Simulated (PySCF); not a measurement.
# Geometry relaxation of C$_{2}$H$_{7}$FSi

C$_{2}$H$_{7}$FSi, computed with PBE0-D3(BJ)/def2-SVP geometry optimisation from a GFN2-xTB Hessian, gas phase (PySCF 2.14.0).

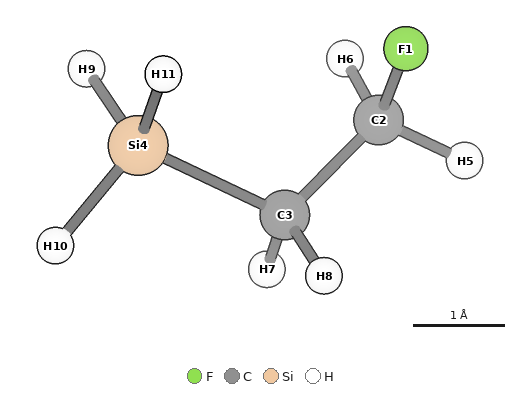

**Figure 1.** The starting structure (ball-and-stick view, seen at a tilt; atoms are numbered from 1 in the order of the input). Bond lengths as drawn: C–C 1.52 Å, C–F 1.38 Å, C–H 1.09 to 1.10 Å, C–Si 1.91 Å and H–Si 1.46 to 1.47 Å.

Input
```
{"job": {"kind": "geom", "xc": "PBE0", "basis": "def2-SVP", "d3": "d3bj", "grid": 1, "maxiter": 40}, "charge": 0, "multiplicity": 1}
F     -1.296751     1.292224     0.851290
C     -1.306352    -0.037987     0.496278
C     -0.292508    -0.304742    -0.599544
Si     1.482869     0.182302    -0.092570
H     -2.331886    -0.261641     0.178575
H     -1.073669    -0.601134     1.406195
H     -0.344191    -1.364653    -0.848564
H     -0.590198     0.247219    -1.492076
H      1.857670    -0.623074     1.073285
H      2.360157    -0.131409    -1.222127
H      1.540284     1.605566     0.223294
```

The first line tells a small driver script what to run in PySCF; the rest is the geometry in Å.

Command:
```bash
OMP_NUM_THREADS=1 python <driver script> task.json out
```

Log
```
step      E/eV     max force
  0    -12767.74631   1.0924
  1    -12767.81241   0.2666
  2    -12767.80791   0.3342
  3    -12767.81186   0.2524
  4    -12767.81761   0.0456
  5    -12767.81839   0.1186
  6    -12767.81882   0.0394
  7    -12767.81907   0.0073
```

Trajectory as extended XYZ (Å, eV, eV/Å), 8 frames, from step=0 to step=7
```
11
Properties=species:S:1:pos:R:3:forces:R:3 step=0 energy=-12767.74631
F    -1.2968    1.2922    0.8513    0.1180   0.2070  -0.0030
C    -1.3064   -0.0380    0.4963    0.0910   0.4220  -0.0670
C    -0.2925   -0.3047   -0.5995   -0.0110   0.3210   0.7140
Si    1.4829    0.1823   -0.0926   -0.9480  -0.3450  -0.4190
H    -2.3319   -0.2616    0.1786   -0.1760  -0.2580  -0.0980
H    -1.0737   -0.6011    1.4062   -0.0080  -0.3640   0.1640
H    -0.3442   -1.3647   -0.8486    0.1430  -0.4360  -0.1480
H    -0.5902    0.2472   -1.4921   -0.0210   0.2020  -0.3730
H     1.8577   -0.6231    1.0733    0.2130  -0.2560   0.4790
H     2.3602   -0.1314   -1.2221    0.4670  -0.0830  -0.3860
H     1.5403    1.6056    0.2233    0.1310   0.5900   0.1360
11
Properties=species:S:1:pos:R:3:forces:R:3 step=1 energy=-12767.81241
F    -1.2460    1.2542    0.9649   -0.0210  -0.2130  -0.0810
C    -1.3290   -0.0470    0.5068    0.0290  -0.0020   0.2650
C    -0.3094   -0.2900   -0.5850   -0.0260   0.0140   0.0170
Si    1.4640    0.1932   -0.1150   -0.0400   0.0160   0.0340
H    -2.3593   -0.2164    0.1423    0.0630   0.0300   0.0370
H    -1.1524   -0.7240    1.3715   -0.0510   0.1490  -0.2000
H    -0.3251   -1.3603   -0.8534    0.0360   0.0070  -0.0040
H    -0.5988    0.2630   -1.4938    0.0380   0.0240  -0.0310
H     1.8616   -0.5292    1.1338   -0.0100   0.0040   0.0030
H     2.3995   -0.2010   -1.2117   -0.0140  -0.0310  -0.0220
H     1.6001    1.6604    0.1138   -0.0050   0.0030  -0.0180
11
Properties=species:S:1:pos:R:3:forces:R:3 step=2 energy=-12767.80791
F    -1.2686    1.2074    1.0193    0.0240  -0.1190  -0.0560
C    -1.3236   -0.0769    0.5199    0.0580   0.0100   0.0400
C    -0.3144   -0.2516   -0.5982   -0.0550  -0.0820   0.0020
Si    1.4608    0.1992   -0.1144    0.2380   0.1010   0.0220
H    -2.3521   -0.2610    0.1647   -0.0160   0.0190   0.0050
H    -1.1186   -0.7771    1.3541   -0.0100   0.0720  -0.1090
H    -0.3233   -1.3066   -0.9337   -0.0040   0.1150   0.0540
H    -0.6049    0.3579   -1.4731    0.0070  -0.0390   0.0540
H     1.7912   -0.4387    1.2151   -0.0370   0.1240  -0.2330
H     2.4056   -0.3436   -1.1654   -0.1810   0.1330   0.2330
H     1.6534    1.6938   -0.0143   -0.0250  -0.3330  -0.0130
11
Properties=species:S:1:pos:R:3:forces:R:3 step=3 energy=-12767.81186
F    -1.2935    1.2543    0.9283    0.0220   0.2210   0.1200
C    -1.3278   -0.0502    0.5130   -0.0360  -0.0420  -0.2260
C    -0.3115   -0.2748   -0.5853    0.0120  -0.0430  -0.0480
Si    1.4619    0.1879   -0.1106    0.0180   0.0190  -0.0080
H    -2.3519   -0.2693    0.1675   -0.0410  -0.0210  -0.0360
H    -1.1185   -0.6911    1.3802    0.0420  -0.1450   0.1540
H    -0.3190   -1.3397   -0.8778    0.0000   0.0300   0.0150
H    -0.5928    0.2989   -1.4858   -0.0080  -0.0170   0.0280
H     1.8487   -0.5379    1.1383   -0.0050  -0.0060   0.0230
H     2.3858   -0.2282   -1.2096    0.0040  -0.0090  -0.0090
H     1.6239    1.6528    0.1157   -0.0080   0.0120  -0.0150
11
Properties=species:S:1:pos:R:3:forces:R:3 step=4 energy=-12767.81761
F    -1.2455    1.2271    0.9917   -0.0030  -0.0070   0.0150
C    -1.3261   -0.0609    0.5131   -0.0130   0.0080  -0.0430
C    -0.3114   -0.2739   -0.5888    0.0070  -0.0040   0.0030
Si    1.4587    0.1992   -0.1108    0.0170   0.0020  -0.0100
H    -2.3565   -0.2267    0.1519    0.0100   0.0070   0.0150
H    -1.1414   -0.7511    1.3549   -0.0070  -0.0080   0.0040
H    -0.3126   -1.3366   -0.8845   -0.0070  -0.0050   0.0000
H    -0.5922    0.3026   -1.4866   -0.0110  -0.0030   0.0070
H     1.8297   -0.4844    1.1686   -0.0010   0.0190  -0.0120
H     2.3834   -0.2663   -1.1922    0.0020   0.0160   0.0320
H     1.6193    1.6735    0.0567    0.0070  -0.0240  -0.0100
11
Properties=species:S:1:pos:R:3:forces:R:3 step=5 energy=-12767.81839
F    -1.2205    1.2079    1.0282   -0.0080  -0.1090  -0.0460
C    -1.3248   -0.0685    0.5139   -0.0070   0.0230   0.0690
C    -0.3137   -0.2725   -0.5932    0.0010   0.0060   0.0040
Si    1.4561    0.2034   -0.1137    0.0470   0.0220   0.0260
H    -2.3595   -0.2053    0.1500    0.0430   0.0130   0.0280
H    -1.1518   -0.7854    1.3397   -0.0230   0.0670  -0.0670
H    -0.3152   -1.3331   -0.8959   -0.0070  -0.0040  -0.0010
H    -0.5976    0.3104   -1.4858   -0.0040  -0.0040   0.0000
H     1.8149   -0.4479    1.1879   -0.0110   0.0290  -0.0440
H     2.3953   -0.2890   -1.1719   -0.0270   0.0110   0.0350
H     1.6223    1.6827    0.0149   -0.0050  -0.0530  -0.0040
11
Properties=species:S:1:pos:R:3:forces:R:3 step=6 energy=-12767.81882
F    -1.2242    1.2094    1.0216    0.0000  -0.0350  -0.0180
C    -1.3241   -0.0677    0.5137    0.0120   0.0040   0.0370
C    -0.3137   -0.2724   -0.5940   -0.0030   0.0020   0.0010
Si    1.4565    0.2025   -0.1135    0.0200   0.0050   0.0120
H    -2.3578   -0.2102    0.1537    0.0020   0.0040   0.0000
H    -1.1479   -0.7789    1.3415   -0.0090   0.0220  -0.0300
H    -0.3173   -1.3330   -0.8976   -0.0020   0.0000   0.0010
H    -0.5990    0.3113   -1.4856    0.0010  -0.0040   0.0000
H     1.8145   -0.4513    1.1851   -0.0050   0.0150  -0.0170
H     2.3964   -0.2867   -1.1708   -0.0150   0.0040   0.0170
H     1.6219    1.6795    0.0199   -0.0010  -0.0180  -0.0040
11
Properties=species:S:1:pos:R:3:forces:R:3 step=7 energy=-12767.81907
F    -1.2159    1.2032    1.0284   -0.0010  -0.0020   0.0010
C    -1.3228   -0.0699    0.5142   -0.0030   0.0000  -0.0030
C    -0.3139   -0.2724   -0.5951   -0.0040  -0.0030   0.0000
Si    1.4556    0.2042   -0.1128    0.0020  -0.0040  -0.0020
H    -2.3576   -0.2050    0.1540    0.0040   0.0020   0.0020
H    -1.1499   -0.7864    1.3368   -0.0020   0.0040  -0.0050
H    -0.3178   -1.3321   -0.9019    0.0020   0.0030   0.0040
H    -0.5996    0.3139   -1.4850    0.0030  -0.0040   0.0020
H     1.8107   -0.4403    1.1901   -0.0010   0.0050  -0.0030
H     2.3948   -0.2933   -1.1654    0.0010   0.0020   0.0070
H     1.6219    1.6810    0.0108    0.0000  -0.0030  -0.0030
```

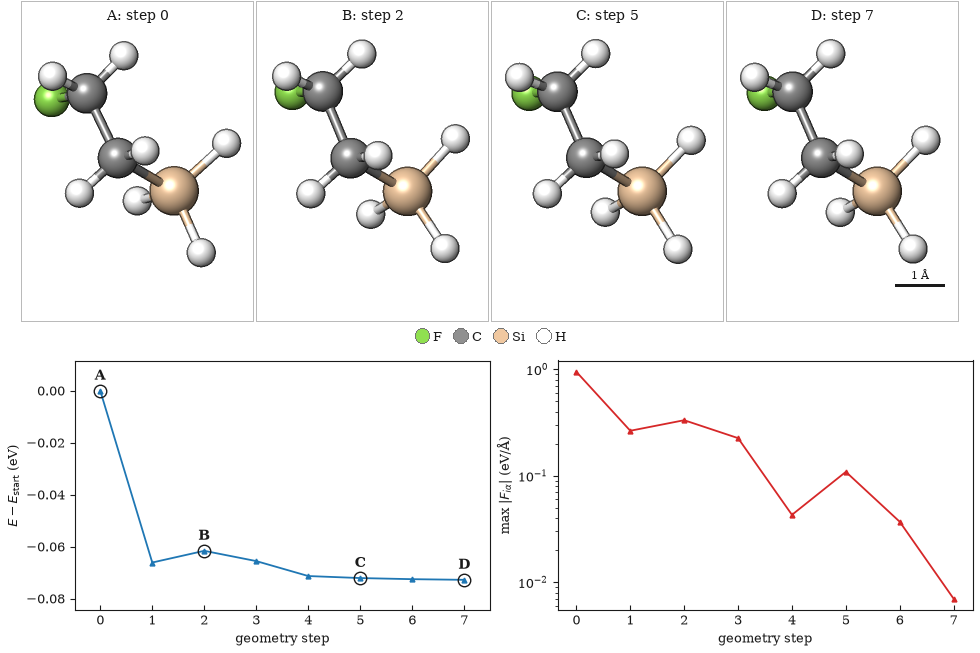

**Figure 2.** Frames of the relaxation (ball-and-stick view, seen at an oblique angle) above the curves, on which the letters mark them (steps are counted from 0).

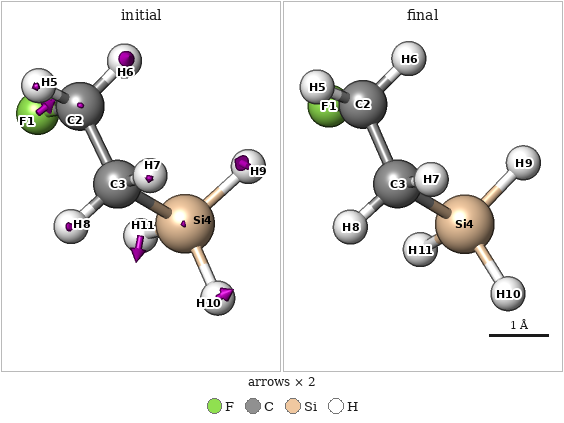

**Figure 3.** Before (left) and after (right) the relaxation, at one scale (ball-and-stick view, seen at an oblique angle). The pink arrows give the displacements, magnified 2 times. After 7 geometry steps the energy has fallen by 0.073 eV. Largest force component: 0.95 eV/Å at the start, 0.007 eV/Å at the end. H11 moves most after the best rigid fit: 0.24 Å. By element the largest moves are H 0.24 Å, F 0.21 Å, Si 0.04 Å, C 0.04 Å. Among the contacts that change: Si4–H11 1.459 → 1.491 Å, Si4–H10 1.464 → 1.496 Å, Si4–H9 1.466 → 1.496 Å, C3–Si4 1.909 → 1.895 Å. Among the angles that change: Si4–C3–H7 110.7° → 108.4°. (Atoms are counted from 1 in the order of the input.)

Summary

```csv
quantity,value
outcome,converged
total energy,−469.208700 hartree
hardware,"1 CPU thread, shared host"
wall time,17 s
peak memory,0.37 GiB
```

Hardware: one thread of Arm Neoverse V2. The machine was shared with other jobs.
